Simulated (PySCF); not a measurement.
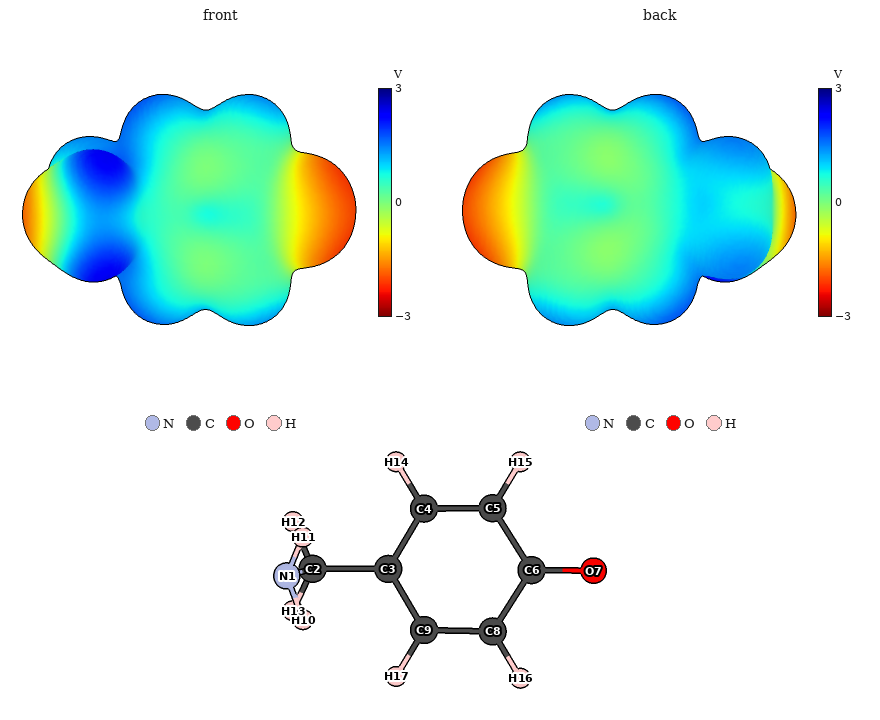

The picture shows: C$_{7}$H$_{8}$NO (SMILES NCc1ccc([O])cc1) (doublet). The molecular electrostatic potential painted on the density surface at 0.004 e/bohr³, seen from the front and from behind; red is negative and blue positive. The bare structure is drawn below in the same view.

Geometry: GFN2-xTB.

The calculation used UKS B3LYP, pcH-1 on C H N O, non-relativistic, mean-field spin-orbit, GIAO in PySCF.

| atom | x (Å) | y (Å) | z (Å) |
| --- | --- | --- | --- |
| N | 2.5896 | -0.0364 | -0.5388 |
| C | 1.7529 | -0.7944 | 0.3866 |
| C | 0.3273 | -0.3432 | 0.2611 |
| C | -0.1403 | 0.7477 | 1.0125 |
| C | -1.4074 | 1.2249 | 0.8531 |
| C | -2.3185 | 0.6478 | -0.1185 |
| O | -3.4638 | 1.0831 | -0.2875 |
| C | -1.7917 | -0.4664 | -0.8854 |
| C | -0.5200 | -0.9215 | -0.6985 |
| H | 2.2847 | -0.1755 | -1.4962 |
| H | 2.5464 | 0.9555 | -0.3310 |
| H | 2.1346 | -0.6257 | 1.3958 |
| H | 1.8569 | -1.8537 | 0.1416 |
| H | 0.5218 | 1.1960 | 1.7418 |
| H | -1.7776 | 2.0492 | 1.4442 |
| H | -2.4515 | -0.9199 | -1.6100 |
| H | -0.1503 | -1.7555 | -1.2808 |

Where is the surface potential most negative and most positive?

The most negative region (about −2.1 V) lies over O7, the most positive (about +2.3 V) over H10 and H11. O7 is a likely acceptor of a hydrogen bond.

Time and hardware: the PySCF run behind this (17 atoms in its input) needed 3 min on one thread of Arm Neoverse N1, with a peak memory of 0.97 GiB. The host was shared, so the time is rough.
